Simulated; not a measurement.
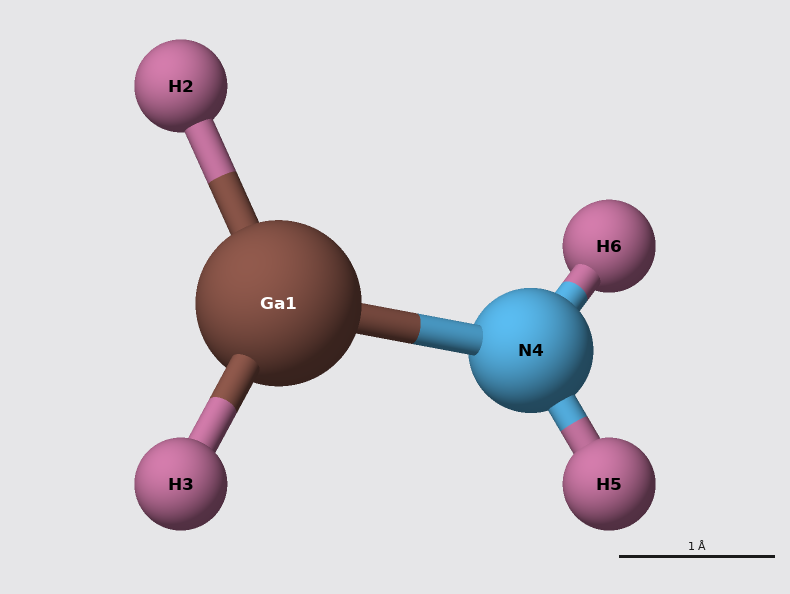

The view is orthographic, and the bar gives the scale. The geometry was computed by an optimisation with PBE0-D4/def2-TZVP.

Reconstruct the coordinates (Å) as seen: x to the right, y up, z towards the viewer, origin at the mean of the atomic positions.

```xyz
6
GaH4N
Ga  -0.77   0.14   0.35
H   -1.41   1.55   0.09
H   -1.41  -1.02   1.17
N    0.86  -0.16  -0.38
H    1.36  -1.02  -0.29
H    1.36   0.51  -0.93
```

Time and hardware: a run of the PBE0-D4/def2-TZVP relaxation behind this (6 atoms in its input) took 3.6 s of wall time on 4 threads of Arm Neoverse V2. The host was shared with other jobs. The program was a development build.
